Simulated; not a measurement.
**CLiNSe: density, localisation and related maps**

Input file:

```
crystal:
  periodic: [false, false, false]
  atoms:
    - symbol: C
      position_ang: [0.313655, -0.056098, -1.153183]
    - symbol: Li
      position_ang: [-1.100221, -1.267220, -1.854099]
    - symbol: N
      position_ang: [0.829210, -0.562662, -2.086322]
    - symbol: Se
      position_ang: [-0.893005, 0.388522, 0.101866]
basis:
  gaussian:
    orbitals: def2-TZVPD
output: {forces: true, orbitals: {seedname: orbitals}}
hamiltonian:
  xc: {name: PBE0}
```

Launched as:

```sh
dft run input.yaml --threads 1 --pin off --max-ram 2610MiB --events-out events.jsonl --progress --plain --runs-dir runs
```

Geometry: PBE0-D3(BJ)/def2-SVP.

These are results of isolated molecule in a Gaussian basis; Kohn-Sham density functional theory, functional PBE0, not measurements.

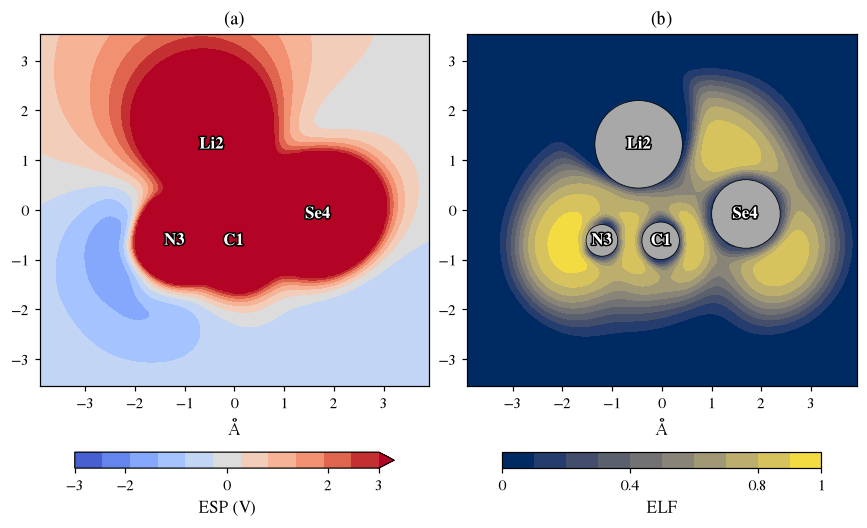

Figure 1. (a) molecular electrostatic potential; (b) electron localisation function on the molecular plane. Grey discs cover the atomic cores in the ELF map.

Q: What do the fields say about this system?

A:
- Atoms in the plane: C, Li, N and Se.
- C–N (1.18 Å): the ELF peaks at about 0.85 between the atoms: a multiple bond.
- C–Se (1.80 Å): the ELF peaks at about 0.90 between the atoms: localised, covalent bonding.
- C–Li (1.99 Å): the ELF peaks at about 0.65 in the valence shell of C, 0.7 Å from its nucleus, and is about 0.50 at the midpoint.
- Li–N (2.07 Å): the ELF peaks at about 0.80 in the valence shell of N, 0.6 Å from its nucleus, and falls to about 0.05 next to Li; a largely ionic contact.
- Li–Se (2.57 Å): the ELF peaks at about 0.65 in the valence shell of Se, 1.1 Å from its nucleus, and falls to about 0 next to Li; a largely ionic contact.
- Outside the dense part of the molecule the potential is most negative (−1.9 V) near N3.

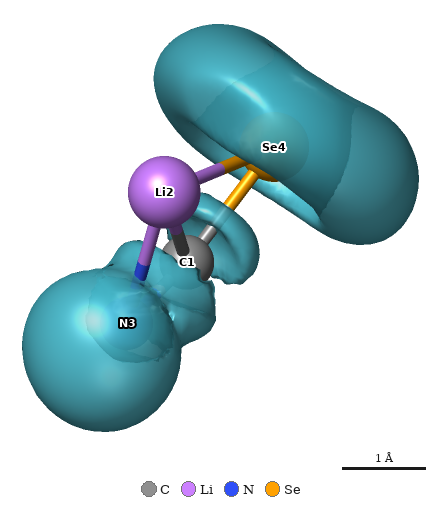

Figure 2. Isosurface of the ELF at 0.75 (cyan), seen at an oblique angle. Only the valence region is drawn (cores and ρ < 0.01 e/Å³ removed).

Q: Where are the electrons localised?

A: The ELF exceeds this value in one region between bonded C–Se atoms (shared pairs), one region on N in which the atom's valence shell and bonds are merged and one region wrapped around Se (its valence shell).

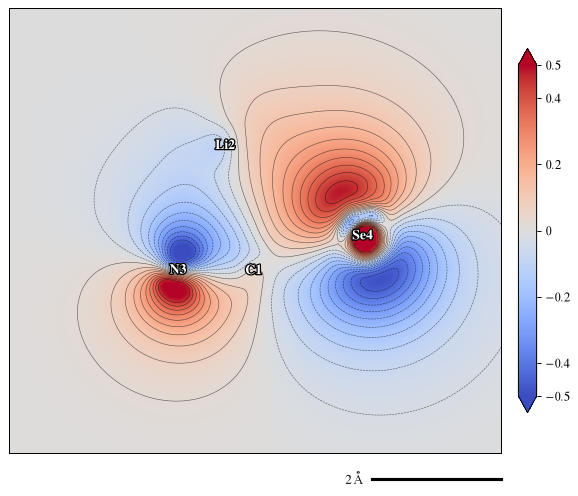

Figure 3. The HOMO−1 on the molecular plane (values in Å⁻³ᐟ²; the overall sign is arbitrary).

Q: What is the character of this orbital?

A: It lies mainly on Se4 (about 70 %), N3 (about 15 %) and C1 (about 5 %); it is symmetric in the molecular plane (an in-plane orbital: σ, lone-pair or in-plane π type); largely a lone pair of Se4. Its energy is −6.93 eV.

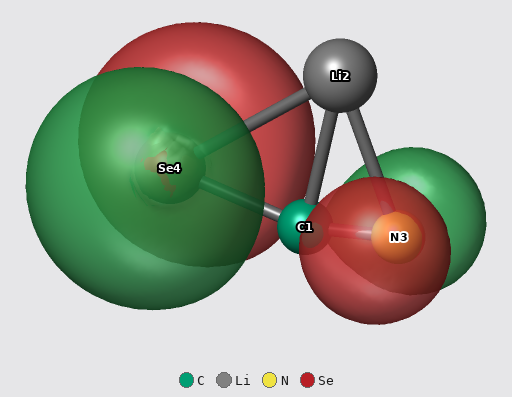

Figure 4. The HOMO at ±0.08 Å⁻³ᐟ² (green and red are the two phases), seen at a tilt.

Q: Where does this orbital lie, and at what energy?

A: It lies mainly on Se4 (about 75 %), N3 (about 15 %) and C1 (about 5 %); it changes sign across the molecular plane (π type); π-bonding across C1–N3. Its energy is −6.45 eV.

Cost: the run behind this (4 atoms in its input) took 14 s on one thread of Intel Xeon at 2.5 GHz (Skylake/Cascade Lake). The host was shared, and the program was a development build.
